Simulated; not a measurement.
**SiNi: magnetic states**

This session on SiNi sets out to relax the cell, then find which magnetic order is lowest.

Program: an electronic-structure code. Level of theory: DFT PBE, scalar-relativistic, plane waves, PAW for the base; runs at other levels say so in their headings and inputs. These are calculated values, not measurements.

1 further run of the same task is left out (for a known fault of the program).

## (1) The structure to begin with

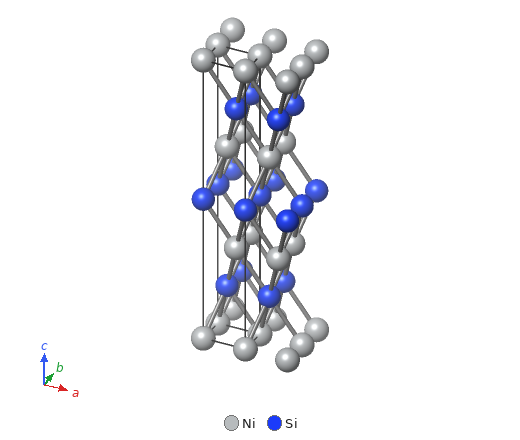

The starting structure, seen slightly off an axis (nickel light grey, silicon blue). 2×2×1 cells are drawn. Atoms on the faces are drawn again on the opposite ones. The cell drawn here is the conventional one.

As a file:

```xyz
2
Lattice="1.8157 1.8157 3.6314 1.8157 3.6314 1.8157 3.6314 1.8157 1.8157" Properties=species:S:1:pos:R:3 pbc="T T T"
Ni    0.0000    0.0000    0.0000
Si    3.6314    3.6314    3.6314
```

The structure is invented: a known structure type filled with these elements, not a reported compound.

## (2) Probe: one point at the start

File input.yaml:

```yaml
crystal:
  lattice:
    - [1.8156798522, 1.8156798522, 3.6313597043]
    - [1.8156798522, 3.6313597043, 1.8156798522]
    - [3.6313597043, 1.8156798522, 1.8156798522]
  atoms:
    - { symbol: Ni, position: [0.0, 0.0, 0.0], spin: 1.0 }
    - { symbol: Si, position: [0.5, 0.5, 0.5] }
basis:
  ecutwfc: 420
kpoints:
  mp_grid: { grid: [12, 12, 12] }
hamiltonian:
  xc: pbe
scf:
  occupations: { method: gaussian, width: 0.1 }
  lower_state_search: "off"
output:
  forces: true
  stress: true
  eigenvalues: true
  populations: true
magnetization:
  spin_polarized: true
```

Command:

```sh
dft run input.yaml --threads 1 --pin off --max-ram 2560MiB --backend cpu --events-out ev --progress --plain --runs-dir out
```

Log, shortened:

```text
[...]
SCF converged after 17 iterations
Magnetization: -0.0000 μB (11.0000 up, 11.0000 down)
Absolute magnetization: 0.0000 μB (∫|ρ↑−ρ↓|, with the PAW one-centre terms)
Spin contamination: 0.0000 ħ² per cell (⟨S²⟩ above its minimum at these occupations)
Per-site moments (μB) at R_I (Å): [(-5.740468908907286e-7, 1.0592006171040507), (2.1101421902313706e-8, 1.0592006171040507)]
Free energy (F): -6475.849892 eV
[...]
E sigma→0 (E₀):  -6475.847324 eV
Entropy (-TS):   -0.005136 eV (-2.568 meV/atom)
Fermi energy:    14.987776 eV
[...]
--- Forces (eV/Å), atoms counted from 1 ---
  atom   1  Ni    -0.00000000    -0.00000000     0.00000000
  atom   2  Si     0.00000000     0.00000000     0.00000000
[...]
--- Stress (GPa, compression-positive) ---
       -6.401844     -12.309034     -12.309034
      -12.309034      -6.401844     -12.309034
      -12.309034     -12.309034      -6.401844
  P = ⅓ Tr σ = -6.4018 GPa (-64.018 kbar)
--- Band table (eV; the first three rows and the last of 378) ---
  k-point 0 ↑: bands = ["-88.2339", "-48.8258", "-48.4844", "-48.4844", "1.1658", "10.0191", "10.2301", "13.1569", "13.1569", "13.8123", "13.8123", "15.1083", "27.2498", "27.2498", "28.5005", "28.5005"]
[...]
--- Löwdin populations: 2 sites ---
  site symbol       q [e]    m [muB]
     0     Ni     17.5818    -0.0000
     1     Si      4.1324     0.0000
  spilling = 0.012990 (of n_electrons = 22.000000)
```

Run time: 23 s. Hardware: 1 thread of Intel Xeon Platinum 8259CL at 2.50GHz (Skylake/Cascade Lake), shared host; peak memory 0.42 GiB.

Site by site:

| atom | Löwdin electrons |
| --- | --- |
| Ni1 | 17.58 |
| Si2 | 4.13 |

The Löwdin counts miss 0.29 of the 22 electrons, which the atomic orbitals do not span, so they are no charges.

The probe gives pressure -6.4 GPa, largest force 0.00 eV/Å, gap on this mesh none (metal). By this gap the next run takes a mesh of 18×18×18.

(Continued in part 2 of 3.)
